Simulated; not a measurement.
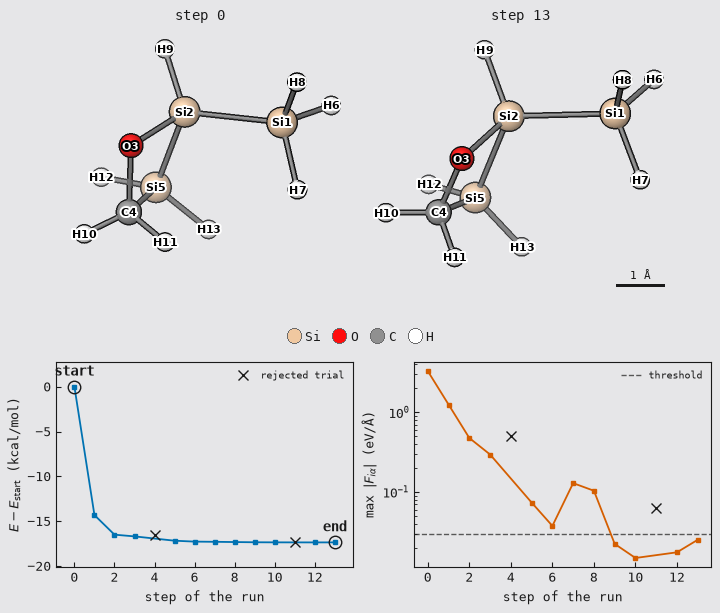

First and last geometry of a relaxation of CH₈OSi₃ (coarse preliminary run), with the history of the run. The picture is a ball-and-stick view, seen from a free direction.

The start comes from a force field.

Theory: RKS PBE-D4/def2-SVP. Settings: force threshold 0.03 eV/Å; at most 200 steps.

> What do the curves and the structures tell?

It converged. The energy falls by 17.4 kcal/mol in 11 accepted moves (13 points after the start). The largest force component goes from 3.3 to 0.025 eV/Å. The line search rejected the trial steps at points 4, 11 of the run, counted from 0. The forces were under the threshold at step 9 (counted from 0), but the run went on from there. The atom that moves furthest after the best rigid fit is H11 (0.73 Å). Largest moves by element: H 0.73 Å, O 0.39 Å, Si 0.34 Å, C 0.22 Å. Among the contacts that change: Si2–Si5 2.191 → 2.346 Å, Si1–Si2 2.204 → 2.355 Å, O3–C4 1.535 → 1.451 Å, Si2–O3 1.653 → 1.722 Å. Among the angles between lasting bonds that change: Si1–Si2–H9 116.8° → 110.1°, O3–C4–Si5 95.8° → 102.0°, H12–Si5–H13 115.0° → 109.0°. Among other motions, torsion angles change about O3–C4 by about 25°, Si2–O3 by about 20°, C4–Si5 by about 20°.

A run of the calculation behind this (13 atoms in its input) took 22 s of wall time on 4 threads of Arm Neoverse V1. Launch command: `dft run in.yaml --threads 4 --pin off --events-out ev --progress --plain --max-ram 10444MiB`. The host was shared with other jobs. The program was a development build.
